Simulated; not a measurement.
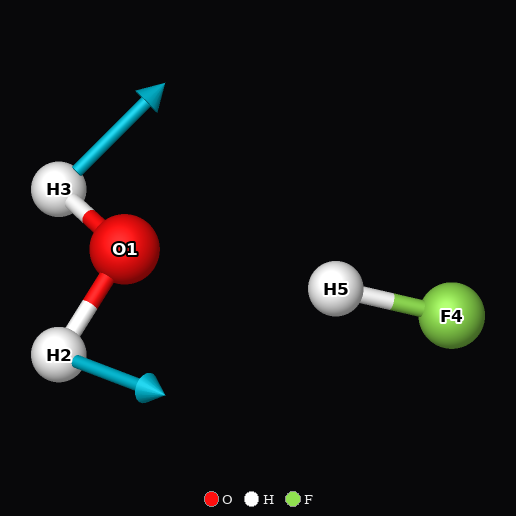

The arrows show one normal mode. Harmonic vibrations computed with RKS PBE0-D4/def2-TZVP at a stationary point of the same level.

**What kind of motion is it?**

Mostly H–O–H bending.

**Estimate its harmonic wavenumber.**

1625 cm⁻¹; it is mode 6 of 9 counted from the lowest.

The PBE0-D4/def2-TZVP vibrational analysis behind this (5 atoms in its input) took 11 s of wall time on 2 threads of Intel Xeon Platinum 8375C. The host was shared, and the program was a development build.
